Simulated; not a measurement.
System: Y2AsN, space group R-3m, 4 atoms in the cell.

Space group R-3m:H (No. 166). a = 3.737 Å, b = 3.737 Å, c = 19.027 Å, α = 90.00°, β = 90.00°, γ = 120.00°
```tsv
atom	site	symmetry	x	y	z
N	3a	-3m	0.0000	0.0000	0.0000
As	3b	-3m	0.6667	0.3333	0.8333
Y	6c	3m	0.3333	0.6667	0.9292
```

Level of theory: DFT, PBE, plane waves, PAW, no spin polarisation, 8×8×8 k mesh, Fermi-Dirac smearing of 0.02 eV.

What does the calculation give for the electronic structure? The path is Γ–T–H2|H0–L–Γ–S0|S2–F–Γ.

A metal: 3 bands cross the Fermi level along this path. The last band that the electron count would fill rises to 0.61 eV above the Fermi level at Γ, leaving holes there, and the next band dips to 0.50 eV below it at F, holding electrons: an overlap of 1.11 eV. Bands cross the Fermi level on Γ–T, L–Γ, Γ–S0, S2–F and F–Γ, and not on T–H2 and H0–L. At Γ the nearest levels lie 0.47 eV below and 0.61 eV above the Fermi level.

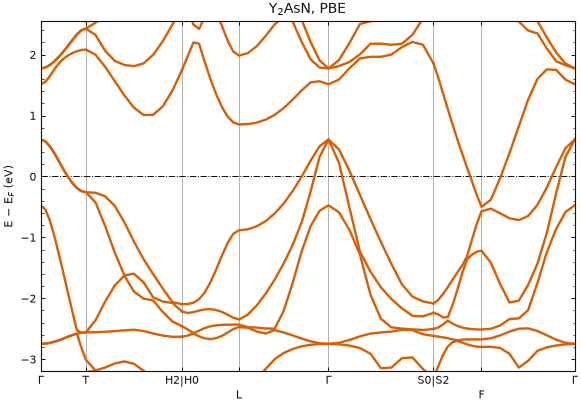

Band structure. Energies are counted from the Fermi level.

Time and hardware: the PBE band structure behind this (4 atoms in its input) took 19 s on 2 threads (processor not recorded). Command: `dft run input.yaml --threads 2 --pin off --max-ram 2211MiB --backend cpu --events-out ev --progress --plain --runs-dir out`. The program was a development build.
